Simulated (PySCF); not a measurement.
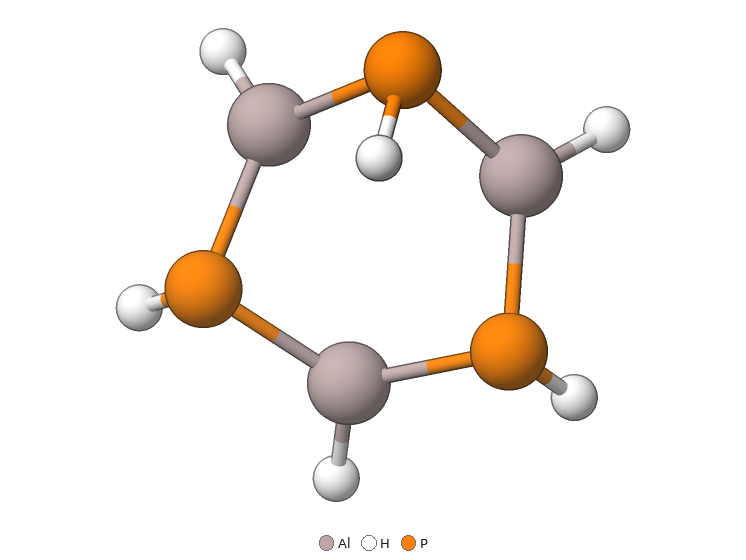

The computed structure is the end point of a PBE0-D3(BJ)/def2-SVP optimisation. No frequency run is at hand to confirm it as a minimum. Level of theory: PBE/pcSseg-1 (pcSseg-2 on Al), gas phase (PySCF 2.14.0).

Q: What is the HOMO–LUMO gap?

A: 2.91 eV.

Q: What is the HOMO energy (Kohn–Sham orbital)?

A: −6.22 eV.

Q: Estimate the dipole moment.

A: 1.17 D.

Run time: the PBE/pcSseg-1 Al:pcSseg-2 NMR shielding run behind this (12 atoms in its input) took 1.8 min on one thread of AMD EPYC, with a peak memory of 1 GiB. The host was shared with other jobs, which can slow a run.
